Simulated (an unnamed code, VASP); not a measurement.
**GaAs: VASP beside the unnamed code**

Aim: how closely do two programs agree when they are given the same cell, functional and k mesh? The cell is generated by rule, not measured, and may not be a known phase. The cell comes out of the VASP series on this material, whose earlier steps may have relaxed, scaled or displaced it; both programs get it as it stands.

Method: plane waves, with VASP 6.6.1 beside it; single point at LDA, in the unnamed code.

### 1. The structure

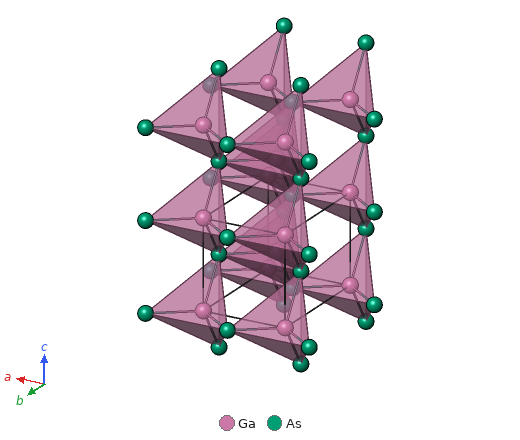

The starting structure, seen from a free direction (gallium pink, arsenic teal). 1×1×2 cells are drawn. Some periodic images of atoms are drawn too.

Coordinates:

```cif
data_structure
_symmetry_space_group_name_H-M 'P 1'
_symmetry_Int_Tables_number 1
_cell_length_a 3.8226
_cell_length_b 5.3987
_cell_length_c 4.0628
_cell_angle_alpha 90.000
_cell_angle_beta 90.000
_cell_angle_gamma 90.000
_cell_volume 83.84
loop_
_atom_site_label
_atom_site_type_symbol
_atom_site_fract_x
_atom_site_fract_y
_atom_site_fract_z
_atom_site_occupancy
Ga1 Ga 0.00000 0.99486 0.00000 1
Ga2 Ga 0.50000 0.49486 0.50000 1
As3 As 0.50000 0.25514 0.00000 1
As4 As 0.00000 0.75514 0.50000 1
```

### 2. VASP: single point, LDA

A single point gives forces, pressure and levels at one fixed geometry, so differences don't come from the geometry; what else differs is listed under the comparison.

Lines of VASP's logs that name or quote its potential files are left out.

INCAR reads:

```
SYSTEM = GaAs
PREC = Accurate
ENCUT = 420
EDIFF = 1E-06
NELM = 100
ISMEAR = 0
SIGMA = 0.02
LREAL = .FALSE.
ALGO = Normal
GGA = CA
NBANDS = 23
LASPH = .TRUE.
LWAVE = .FALSE.
LCHARG = .FALSE.
KPAR = 8
```

POSCAR reads:

```
GaAs
1.0
    3.8225566270      0.0000000000      0.0000000000
    0.0000000000      5.3987380890      0.0000000000
    0.0000000000      0.0000000000      4.0628024580
Ga As
2 2
Direct
    0.0000000000      0.9948600146      0.0000000000
    0.5000000000      0.4948600146      0.5000000000
    0.5000000000      0.2551399854      0.0000000000
    0.0000000000      0.7551399854      0.5000000000
```

KPOINTS reads:

```
Automatic mesh
0
Gamma
7 5 7
0 0 0
```

KPOINTS_OPT reads:

```
Line mode
6
Line-mode
Reciprocal
  0.00000000  -0.35000000   0.00000000
  0.00000000  -0.05000000   0.00000000

  0.32500000   0.00000000   0.32500000
  0.49500000   0.00000000   0.49500000

  0.00000000   0.49500000   0.49500000
  0.49500000   0.49500000   0.00000000
```

The projector-augmented-wave data sets are Ga_d and As (LDA family, release 64).

On the command line:

```bash
$ mpirun -np 8 vasp_std
```

Numbers of over 12 decimals in the logs are rounded to 6 here.

The program printed:

```text
[banner, memory and clock lines left out]
running    8 mpi-ranks, on    1 nodes
 distrk:  each k-point on    1 cores,    8 groups
 distr:  one band on    1 cores,    1 groups

 POSCAR found type information on POSCAR GaAs
 POSCAR found :  2 types and       4 ions
|                                                                             |
|           W    W    AA    RRRRR   N    N  II  N    N   GGGG   !!!           |
|           W    W   A  A   R    R  NN   N  II  NN   N  G    G  !!!           |
|           W    W  A    A  R    R  N N  N  II  N N  N  G       !!!           |
|           W WW W  AAAAAA  RRRRR   N  N N  II  N  N N  G  GGG   !            |
|           WW  WW  A    A  R   R   N   NN  II  N   NN  G    G                |
|           W    W  A    A  R    R  N    N  II  N    N   GGGG   !!!           |
|                                                                             |
|     For optimal performance we recommend to set                             |
|       NCORE = 2 up to number-of-cores-per-socket                            |
|     NCORE specifies how many cores store one orbital (NPAR=cpu/NCORE).      |
|     This setting can greatly improve the performance of VASP for DFT.       |
|     The default, NCORE=1 might be grossly inefficient on modern             |
|     multi-core architectures or massively parallel machines. Do your        |
|     Unfortunately you need to use the default for GW and RPA                |
|     calculations (for HF NCORE is supported but not extensively tested      |
|     yet).                                                                   |
|                                                                             |

 LDA part: xc-table for (Slater(with rela. corr.)+CA(PZ))
 , standard interpolation
 POSCAR, INCAR and KPOINTS ok, starting setup
 FFT: planning ... GRIDC
 FFT: planning ... GRID_SOFT
 FFT: planning ... GRID
 WAVECAR not read
 entering main loop
       N       E                     dE             d eps       ncg     rms          rms(c)
DAV:   1     0.218625374133E+03    0.21863E+03   -0.15972E+04  2271   0.199E+03
DAV:   2     0.432720117941E+01   -0.21430E+03   -0.20879E+03  2411   0.426E+02
DAV:   3    -0.190511485163E+02   -0.23378E+02   -0.23245E+02  2733   0.117E+02
DAV:   4    -0.196519604531E+02   -0.60081E+00   -0.60042E+00  2667   0.213E+01
DAV:   5    -0.196646772957E+02   -0.12717E-01   -0.12712E-01  2748   0.273E+00    0.461E+00
DAV:   6    -0.192491133814E+02    0.41556E+00   -0.61455E-01  3131   0.122E+01    0.263E+00
DAV:   7    -0.191543016451E+02    0.94812E-01   -0.31345E-01  2838   0.341E+00    0.720E-01
DAV:   8    -0.191498261096E+02    0.44755E-02   -0.46054E-02  2621   0.291E+00    0.222E-01
DAV:   9    -0.191495331072E+02    0.29300E-03   -0.49436E-03  3061   0.125E+00    0.712E-02
DAV:  10    -0.191495175245E+02    0.15583E-04   -0.51006E-04  2733   0.215E-01    0.252E-02
DAV:  11    -0.191495294858E+02   -0.11961E-04   -0.72782E-05  3298   0.845E-02    0.969E-03
DAV:  12    -0.191495267498E+02    0.27360E-05   -0.19212E-05  2684   0.538E-02    0.805E-03
DAV:  13    -0.191495268602E+02   -0.11042E-06   -0.22635E-06  2238   0.991E-03
   1 F= -.19149527E+02 E0= -.19149527E+02  d E =-.133929E-16
 Start KPOINTS_OPT (optional k-point list driver)
k-point batch [1-18\18]
       N       E                     dE             ncg
DAV:   1     0.213684351754E+04   -0.12281E+05      836
DAV:   2    -0.166160425933E+04   -0.37984E+04      912
DAV:   3    -0.207444119664E+04   -0.41284E+03      940
DAV:   4    -0.208668179857E+04   -0.12241E+02     1005
DAV:   5    -0.208696726020E+04   -0.28546E+00      997
DAV:   6    -0.208698405682E+04   -0.16797E-01     1263
DAV:   7    -0.208698417999E+04   -0.12317E-03     1033
DAV:   8    -0.208698418463E+04   -0.46377E-05      822
DAV:   9    -0.208698418481E+04   -0.18372E-06      715
```

From OUTCAR (step 2):

```text
ion  position               nearest neighbor table
   1  0.000  0.995  0.000-   3 2.37   3 2.37   4 2.41   4 2.41
   2  0.500  0.495  0.500-   4 2.37   4 2.37   3 2.41   3 2.41
   3  0.500  0.255  0.000-   1 2.37   1 2.37   2 2.41   2 2.41
   4  0.000  0.755  0.500-   2 2.37   2 2.37   1 2.41   1 2.41

  LATTYP: Found a simple orthorhombic cell.
 ALAT       =     3.8225566270
 B/A-ratio  =     1.0628495152
 C/A-ratio  =     1.4123369817

 Subroutine GETGRP returns: Found  4 space group operations
 (whereof  4 operations were pure point group operations)

The static configuration has the point symmetry C_2v.

 Found     48 irreducible k-points:

   k-points           NKPTS =     48   k-points in BZ     NKDIM =     48   number of bands    NBANDS=     23

   dimension x,y,z NGX =    28 NGY =   36 NGZ =   28
   dimension x,y,z NGXF=    56 NGYF=   72 NGZF=   56

   ENCUT  =  420.0 eV  30.87 Ry    5.56 a.u.   6.39  9.02  6.79*2*pi/ulx,y,z

   NELECT =      36.0000    total number of electrons

 k-points in reciprocal lattice and weights: Automatic mesh
   0.00000000  0.00000000  0.00000000       0.004
   0.14285714  0.00000000  0.00000000       0.008
   0.28571429  0.00000000  0.00000000       0.008
   0.42857143  0.00000000  0.00000000       0.008
   0.00000000  0.20000000  0.00000000       0.008
   0.14285714  0.20000000  0.00000000       0.016
   0.28571429  0.20000000  0.00000000       0.016
   0.42857143  0.20000000  0.00000000       0.016
   0.00000000  0.40000000  0.00000000       0.008
[...]
0.28571429  0.40000000  0.42857143       0.033
   0.42857143  0.40000000  0.42857143       0.033

 average (electrostatic) potential at core
       1 -66.8987       2 -66.8987       3 -53.1104       4 -53.1104

 E-fermi :   4.8756

 k-point     1 :       0.0000    0.0000    0.0000
  band No.  band energies     occupation
    ...
     14       1.0737      2.00000
     15       1.8417      2.00000
     16       4.2365      2.00000
     17       4.6133      2.00000
     18       4.7682      2.00000
     19       5.1936      0.00000
     20       5.3500      0.00000
     21       6.2775      0.00000
     22       7.9667      0.00000
     23       8.3165      0.00000

 k-point     2 :       0.1429    0.0000    0.0000
  band No.  band energies     occupation
    ...
     14       1.0468      2.00000
     15       1.2384      2.00000
     16       3.0169      2.00000
     17       4.1289      2.00000
     18       4.1430      2.00000
     19       5.3616      0.00000
     20       6.1898      0.00000
     21       7.7263      0.00000
     22       8.1481      0.00000
     23       8.4116      0.00000

 k-point     3 :       0.2857    0.0000    0.0000
  band No.  band energies     occupation
    ...
     14       0.2890      2.00000
     15       1.0046      2.00000
     16       1.7090      2.00000
     17       2.8912      2.00000
     18       3.8038      2.00000
     19       5.8264      0.00000
     20       6.6764      0.00000
     21       8.6817      0.00000
     22       8.6879      0.00000
     23      10.2891      0.00000

  Total        3.8314874      2.7274002     -0.0025501      0.0000000      0.0000000      0.0000000
  in kB       73.2160149     52.1179771     -0.0487291      0.0000000      0.0000000      0.0000000
  external PRESSURE =      41.7617543 kB  Pullay stress =       0.0000000 kB

  energy-cutoff  :      420.00
  volume of cell :       83.84
      direct lattice vectors                 reciprocal lattice vectors
     3.822556627  0.000000000  0.000000000     0.261605019  0.000000000  0.000000000
     0.000000000  5.398738089  0.000000000     0.000000000  0.185228471  0.000000000
     0.000000000  0.000000000  4.062802458     0.000000000  0.000000000  0.246135521

 POSITION                                       TOTAL-FORCE (eV/Angst)
 -----------------------------------------------------------------------------------
      0.00000      5.37099      0.00000        -0.000000     -0.002274      0.000000
      1.91128      2.67162      2.03140         0.000000     -0.002274      0.000000
      1.91128      1.37743      0.00000        -0.000000      0.002274     -0.000000
      0.00000      4.07680      2.03140        -0.000000      0.002274     -0.000000
 -----------------------------------------------------------------------------------
    total drift:                                0.000000     -0.002046     -0.000007

  FREE ENERGIE OF THE ION-ELECTRON SYSTEM (eV)
  ---------------------------------------------------
  free  energy   TOTEN  =       -19.1495268602 eV

  energy  without entropy=      -19.1495268602  energy(sigma->0) =      -19.14952686

[... 3 further parts left out ...]
```

The run ends at a pressure of 4.18 GPa, with forces up to 0.0023 eV/Å.

### 3. The unnamed code: single point, LDA

The unnamed code runs on its default PAW (the set named soft_2) files.

The same cell, functional (in two slightly different forms), mesh and smearing now go to the unnamed code, which takes its cutoff from its data sets.

input.yaml reads:

```yaml
crystal:
  lattice:
    - [3.822556627, 0.0, 0.0]
    - [0.0, 5.398738089, 0.0]
    - [0.0, 0.0, 4.062802458]
  atoms:
    - { symbol: Ga, position: [0.0, 0.9948600146, 0.0] }
    - { symbol: Ga, position: [0.5, 0.4948600146, 0.5] }
    - { symbol: As, position: [0.5, 0.2551399854, 0.0] }
    - { symbol: As, position: [0.0, 0.7551399854, 0.5] }
hamiltonian:
  xc: lda
  pseudopotentials: { kind: paw }
kpoints:
  mp_grid: { grid: [7, 5, 7] }
scf:
  occupations: { method: gaussian, width: 0.02 }
  n_extra_bands: 5
output:
  forces: true
  stress: true
  eigenvalues: true
  write_density: true
  write_potential: true
  elf: true
  volumetric_format: npy
```

On the command line:

```bash
$ dft run input.yaml --threads 8 --pin off --max-ram 18432MiB --backend cpu --events-out ev --progress --plain --runs-dir out
```

The program printed:

```text
scf.n_extra_bands = 5 over 28 filled bands (N_el = 56.0): the run solves 33 bands
Engine: dft, aarch64-unknown-linux-gnu
Pseudopotentials: kind: paw
Pseudopotential: Ga, paw, valence charge 13, recommended cutoff 420 eV (normal), Ga.paw
Pseudopotential: As, paw, valence charge 15, recommended cutoff 420 eV (normal), As.paw
Functional definition: SPW92
  exchange = slater_x
  correlation = pw_c
Crystal: 4 atoms, lattice volume = 83.844 Å³
Basis set: ecut = 420 eV, 1615 PW (Γ)
Bands: 33, of which v1, the nominal top of the filled ones, is band 28 counted from 1 (27 counted from 0)
Symmetry: 8 space group operations
Space group: Imm2 (ITA 44), of the structure as read, at distance tolerance 4.4e-5 Å
k-points: 48 of 245 (time reversal used)
Non-local potential: Ga, projectors of the file, l = 0: 2, l = 1: 2, l = 2: 3, l = 3: 1
Non-local potential: As, projectors of the file, l = 0: 2, l = 1: 2, l = 2: 3, l = 3: 1
PAW form: soft (Blöchl's): semilocal exchange-correlation on the pseudo side does not see the compensation charge
PAW frozen core: Ga, regenerated for the run's functional, and the local potential with it (the file was generated under x = pbe(κ = 0.804, μ = 0.219515), c = pbe(β = 0.066725))
PAW frozen core: As, regenerated for the run's functional, and the local potential with it (the file was generated under x = pbe(κ = 0.804, μ = 0.219515), c = pbe(β = 0.066725))
PAW one-centre angular grid: Ga, 590 points (default); XC on 64 Gauss nodes
PAW one-centre angular grid: As, 590 points (default); XC on 64 Gauss nodes
Initial density: superposition of atomic densities (neutral atoms: chi_scale 0, normalization atom), corrected by the library's trained network
Initial wavefunctions: pseudopotential atomic-orbital guess
Functional: x = slater, c = lda
SCF iter   1: F=—  HF=-16962.475307 eV  |F-HF|=—  |Δ(HF+E_count)|=         —  Δρ=5.22e-3  dr2=1.18e-2  ethr=1.77e-3  ⟨swp⟩=6.2  Hψ=6029  notcnv=0
preconditioner: auto → Resta (q_TF=auto, 2.551 Å⁻¹)  ε∞=3.8  [insulator: Δε(μ)=0.421 eV  Ē_g=14.577 eV  σ=0.020 eV  W_gap=1.00  n_scr=28 (ndim 8)  ℏωp=24.3 eV  f_vac=0.063  D(μ)=0.00/eV (n_scr^D=0)  ε∞_Penn≈3.8]
SCF iter   2: F=—  HF=-16962.471273 eV  |F-HF|=—  |Δ(HF+E_count)|=   4.03e-3  Δρ=2.69e-3  dr2=3.21e-3  ethr=2.10e-5  ⟨swp⟩=3.0  Hψ=3504  notcnv=0  defer=48
SCF iter   3: F=—  HF=-16962.470799 eV  |F-HF|=—  |Δ(HF+E_count)|=   4.74e-4  Δρ=6.77e-4  dr2=2.02e-4  ethr=5.73e-6  ⟨swp⟩=2.0  Hψ=2013  notcnv=0  defer=48
SCF iter   4: F=—  HF=-16962.470780 eV  |F-HF|=—  |Δ(HF+E_count)|=   1.89e-5  Δρ=1.95e-4  dr2=2.49e-5  ethr=3.61e-7  ⟨swp⟩=2.0  Hψ=2058  notcnv=0  defer=48
SCF iter   5: F=—  HF=-16962.470771 eV  |F-HF|=—  |Δ(HF+E_count)|=   8.96e-6  Δρ=6.83e-5  dr2=5.48e-6  ethr=4.44e-8  ⟨swp⟩=2.0  Hψ=2400  notcnv=0  defer=48
SCF iter   6: F=—  HF=-16962.470772 eV  |F-HF|=—  |Δ(HF+E_count)|=   5.27e-7  Δρ=1.54e-5  dr2=2.97e-7  ethr=9.78e-9  ⟨swp⟩=2.0  Hψ=1878  notcnv=0  defer=48
SCF iter   7: F=-16962.470772 eV  HF=-16962.470772 eV  |F-HF|=1.53e-8  |Δ(HF+E_count)|=   5.06e-8  Δρ=3.81e-6  dr2=1.06e-8  ethr=1.79e-10  ⟨swp⟩=11.5  Hψ=11689  notcnv=0
SCF 1 converged in 7 iterations: F = -16962.470772 eV  dr2 = 1.06e-8
  greatest PAW one-centre occupation: 0.999 electrons in one spin orbital (limit 2), on the As atom at site 3 (counted from 0), in its partial waves of l = 2
SCF converged after 7 iterations
Free energy (F): -16962.470772 eV
Harris-Foulkes:  -16962.470772 eV  (|F-HF|=1.53e-8)
Internal energy: -16962.470772 eV  (E = F + TS)
E sigma→0 (E₀):  -16962.470772 eV
Fermi energy:    9.366471 eV
--- Per-component energies (eV) ---
  E_band       = -597.214408
  E_kinetic    = 444.699665
  E_local      = -7629.088636  (includes V_loc(G=0)·N_el)
  E_nonlocal   = -477.179654
  E_hartree    = 3858.807828
  E_xc         = -298.177456
  E_vxc        = -279.783235  (∫ρ·V_xc dr)
  E_paw        = -7332.862236  (= ΣΔE_a)
  E_vpaw       = -373.476563  (= ΣTr[D̂ρ^β])
  E_aug_tail   = -0.000263  (compensation charges beyond the density's cutoff)
  E_ewald      = -5536.277439
  E_core_change = 7.607420  (= ΣΔE_core)
  E_smearing   = -0.000000  (= −TS)
  E_closure    = -0.000000  (closes the sum)
  Σ components = -16962.470772   (vs F -16962.470772, Δ=0.00e0)
--- Forces (eV/Å), atoms counted from 1 ---
  atom   1  Ga    -0.00000000     0.00502858     0.00000000
  atom   2  Ga    -0.00000000     0.00502858     0.00000000
  atom   3  As     0.00000000    -0.00502582     0.00000000
  atom   4  As     0.00000000    -0.00502582     0.00000000
  max |Σ_I F_I| component: 5.52e-6 eV/Å
--- Stress (GPa, compression-positive) ---
        7.060933       0.000000       0.000000
        0.000000       4.978123       0.000000
        0.000000       0.000000      -0.225365
  P = ⅓ Tr σ = 3.9379 GPa (39.379 kbar)
--- Band table (eV; the first three rows and the last of 48) ---
  k-point 0: bands = [... 24 lower, 6.2292, 8.6188, 8.9918, 9.1476, 9.5854, 9.6847, 10.6667, 12.3635, ... 1 higher]
  k-point 1: bands = [... 24 lower, 6.3706, 6.9523, 8.3404, 9.0329, 10.6626, 10.9234, 11.1309, 12.7182, ... 1 higher]
  k-point 2: bands = [... 24 lower, 5.1014, 6.7752, 7.0307, 8.6655, 11.1737, 12.0048, 13.2673, 13.5739, ... 1 higher]
  k-point 47: bands = [... 24 lower, 4.6952, 4.9515, 5.7058, 5.9144, 12.1396, 13.0210, 13.3823, 14.2897, ... 1 higher]
```

It took 4.8 s on 8 threads of Arm Neoverse N1, shared host; peak memory 0.47 GiB.

In the SCF lines HF is the Harris–Foulkes energy and dr2 the Hartree energy of the density residual, in eV; the loop may stop once dr2 is under the threshold and the program's other checks hold. Hψ counts applications of the Hamiltonian.

The run ends at a pressure of 3.94 GPa, with forces up to 0.0050 eV/Å.

### 4. Comparison

Known differences besides the PAW data sets themselves: the two LDA forms differ slightly; the data sets hold 56 valence electrons in the unnamed code (default PAW (the set named soft_2) files) and 36 in VASP; the unnamed code makes its cores anew for this functional, VASP keeps those of its LDA data sets. Total energies have different zeros and are not compared.

The two programs side by side:

| quantity | unnamed code | VASP | difference |
| --- | --- | --- | --- |
| pressure (GPa) | 3.94 | 4.18 | -0.24 |
| gap on the k mesh (eV) | 0.438 | 0.425 | +0.012 |

At this near-relaxed geometry the largest component of a force difference is 7 meV/Å.

### 5. Summary of results

* difference in gap on the k mesh (single point, LDA): 0.012 eV

What this shows: The difference in gap on the k mesh is 0.012 eV (single point, LDA), within the 0.08 eV picked in this series as the mark of a large difference. How closely two codes agree says nothing of how well the functional describes the real material.

[Lines on the potential files, build, host, timing and source positions are cut from VASP's logs without a mark.]

[Logs are printed without paths, hosts, clocks, repeated set-up lines and the standing remarks that a program may print on its own settings, such as how far it seeks lower states.]

[Hosts, paths, dates, database ids (printed as entryN), source tags and the programs' standing remarks are cut or masked in the printed files.]
